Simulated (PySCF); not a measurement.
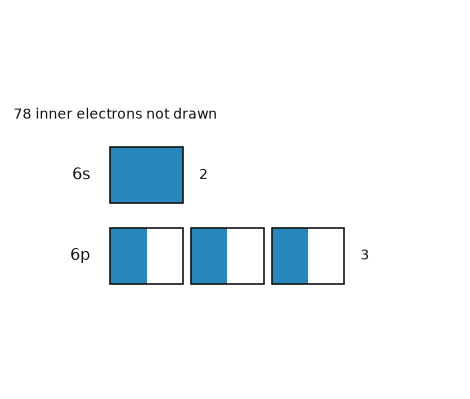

*The outer shells of the nominal configuration: a box for each of the 2l + 1 orbitals, shaded by the share of the shell that is filled, with the electron count at the right.*

Atomic calculation, with input and output: Rn³⁺

Rn³⁺, configuration 1s2 2s2 2p6 3s2 3p6 3d10 4s2 4p6 4d10 4f14 5s2 5p6 5d10 6s2 6p3, multiplicity 4. Computed at this level: unrestricted PBE, aug-cc-pVDZ-PP with ECP60, scalar-relativistic core potential (PySCF).

## Input file
```python
from pyscf import gto, scf, dft, mp, cc
mol = gto.M(atom="Rn 0 0 0", charge=3, spin=3, symmetry="D2h",
            basis="aug-cc-pVDZ-PP",
            ecp="aug-cc-pVDZ-PP")
mf = dft.UKS(mol, xc="PBE")
mf.irrep_nelec = {'Ag': (4, 4), 'B1g': (1, 1), 'B2g': (1, 1), 'B3g': (1, 1), 'B1u': (2, 1), 'B2u': (2, 1), 'B3u': (2, 1)}
mf.kernel()
```

The script is an equivalent of what the driver set up; the driver started from orbitals of its own, so the log can be shorter than this script's would be, and it computed the properties (radii, ⟨L²⟩, response) afterwards. It held the occupations shell by shell, which the script's counts by irreducible representation don't always enforce.

Hardware: 1 CPU thread, shared host.

## The program's output (extracts)
```
damping factor = 0
level_shift factor = 0
DIIS = <class 'pyscf.scf.diis.CDIIS'>
diis_start_cycle = 1
diis_space = 10
diis_damp = 0
SCF conv_tol = 1e-09
SCF conv_tol_grad = None
number electrons alpha = 13  beta = 10
XC functionals = PBE
    J. P. Perdew, K. Burke, and M. Ernzerhof.,  Phys. Rev. Lett. 77, 3865 (1996)
    J. P. Perdew, K. Burke, and M. Ernzerhof.,  Phys. Rev. Lett. 78, 1396 (1997)
    J. P. Perdew, K. Burke, and M. Ernzerhof.,  Phys. Rev. Lett. 77, 3865 (1996)
    J. P. Perdew, K. Burke, and M. Ernzerhof.,  Phys. Rev. Lett. 78, 1396 (1997)
cycle= 1 E= -286.494784504127  delta_E= -0.0045  |g|= 0.0066  |ddm|= 0.371
cycle= 2 E= -286.494801878394  delta_E= -1.74e-05  |g|= 0.00309  |ddm|= 0.0401
cycle= 3 E= -286.494805035135  delta_E= -3.16e-06  |g|= 6.72e-05  |ddm|= 0.0088
cycle= 4 E= -286.494805037701  delta_E= -2.57e-09  |g|= 1.19e-06  |ddm|= 0.000395
cycle= 5 E= -286.494805037702  delta_E= -9.09e-13  |g|= 1.05e-08  |ddm|= 3.04e-06
converged SCF energy = -286.494805037702  <S^2> = 3.7506513  2S+1 = 4.0003256
```

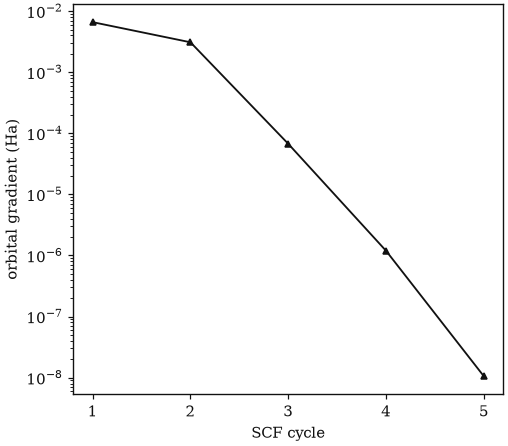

*Convergence: orbital gradient against the SCF cycle.*

The residual falls at every step. It goes from 0.0066 to 1.1×10⁻⁸ in 5 steps.

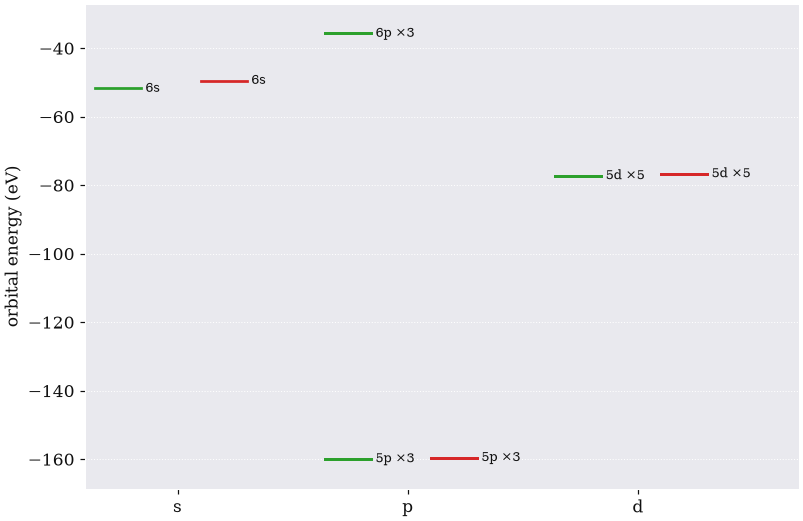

*Orbital energies of the mean field, from the top down to −159.9 eV, by angular momentum, α spin at the left of each column and β at the right; ×n counts the orbitals under one label.*

The highest filled orbital is 6p α at −35.7 eV, the lowest empty one p β at −33.1 eV.

## Results in brief

| quantity | value |
| --- | --- |
| outcome | converged |
| total energy (valence electrons, under a core potential) | −286.494805 hartree |
| ⟨S²⟩ | 3.751 |
| SCF iterations | 5 |
| CPU time | 0.55 s (integrals apart) |
